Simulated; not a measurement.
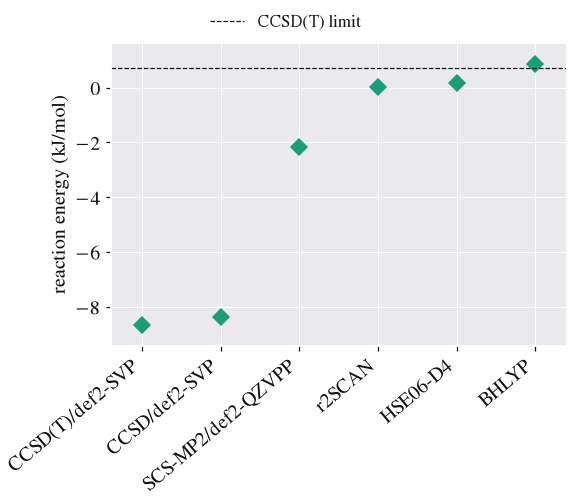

Electronic reaction energy of GaBr₂F ([F][Ga]([Br])[Br]) + SnH₃O₃F ([OH][Sn]([OH])([OH])[F]) → GaBrF₂ ([F][Ga]([F])[Br]) + SnH₃O₃Br ([OH][Sn]([OH])([OH])[Br]) (SMILES in brackets) at several levels (functionals in def2-TZVPP unless a basis is named), isolated molecules at PBE0-D4 triple-zeta geometries, minima by their frequencies, no zero-point or thermal terms. The line is frozen-core CCSD(T) at the basis limit (MP2 extrapolated from triple and quadruple zeta, plus CCSD(T) less MP2 in a smaller set). No dispersion term is added to r2SCAN and BHLYP. The distance of CCSD(T)/def2-SVP, CCSD/def2-SVP and SCS-MP2/def2-QZVPP to the limit includes basis error. Core potentials past Kr.

**Which level comes closest to the line (CCSD(T) limit), and which misses most?**

Closest BHLYP (0.9 kJ/mol), against 0.7 kJ/mol; farthest CCSD(T)/def2-SVP (−8.7 kJ/mol).

**What range do the values span, the line included?**

From −8.7 kJ/mol (CCSD(T)/def2-SVP) to 0.9 kJ/mol (BHLYP).

Known limits of this run: no scalar relativity up to krypton; outer-core shells are correlated without core-valence functions, which makes the correlated values less sure; spin-orbit coupling is left out, and with Sn it can shift these values.
